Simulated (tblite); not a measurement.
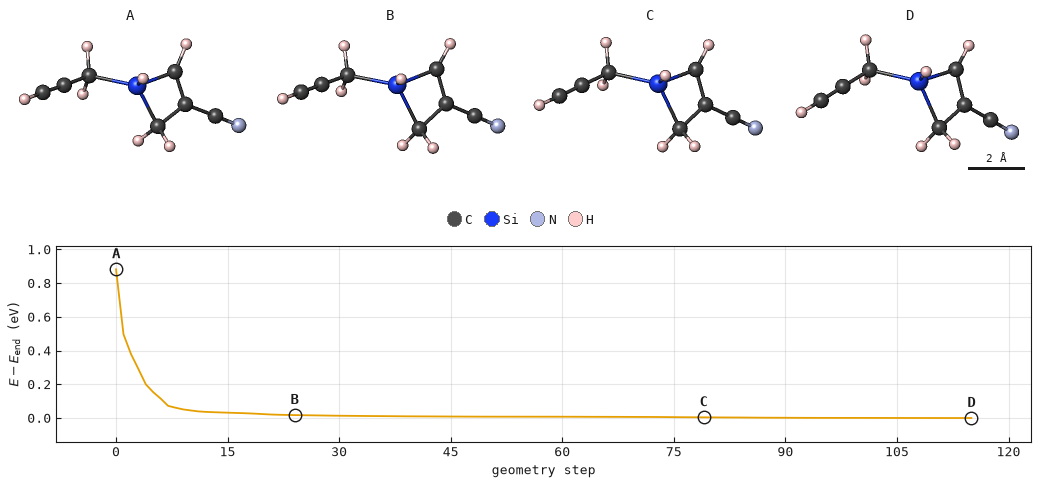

Frames of a relaxation of C7H7NSi, marked on the history of the run. A ball-and-stick model, seen at a tilt.

Method: GFN2-xTB geometry optimisation, gas phase in tblite. 

> What happens along the run?

The energy falls by 0.882 eV in 115 geometry steps. The largest move after the best rigid fit is that of an H atom, 0.62 Å. Largest moves by element: H 0.62 Å, C 0.38 Å, N 0.36 Å, Si 0.18 Å. Some distances before and after: C–Si 1.806 → 1.932 Å, C–Si 1.799 → 1.895 Å, C–C 1.466 → 1.401 Å, C–C 1.451 → 1.513 Å. Bond angles that change, for instance: Si–C–H 130.9° → 139.9°, C–C–C 98.5° → 105.9°, Si–C–H 111.8° → 118.5°. Among other motions, torsion angles change about C–Si by about 25°. From step 0 to 24: an H atom moves most (0.23 Å), energy −0.865 eV. From step 24 to 79: an H atom moves most (0.34 Å), energy −0.013 eV. From step 79 to 115: an H atom moves most (0.31 Å), energy −0.004 eV.

```tsv
step	E − E(0), eV
0	0.0000
1	-0.3851
2	-0.5017
3	-0.5909
4	-0.6823
5	-0.7289
6	-0.7669
7	-0.8100
8	-0.8210
9	-0.8308
10	-0.8369
16	-0.8518
21	-0.8615
27	-0.8666
32	-0.8694
38	-0.8716
43	-0.8728
49	-0.8740
54	-0.8742
60	-0.8744
65	-0.8750
71	-0.8757
76	-0.8773
82	-0.8788
87	-0.8802
93	-0.8812
98	-0.8814
104	-0.8817
109	-0.8820
115	-0.8822
```

Timing: the GFN2-xTB geometry optimisation behind this (16 atoms in its input) took 2.6 s of wall time on one thread of Intel Xeon at 2.5 GHz, with a peak memory of 0.18 GiB. The host was shared with other jobs, which can slow a run.
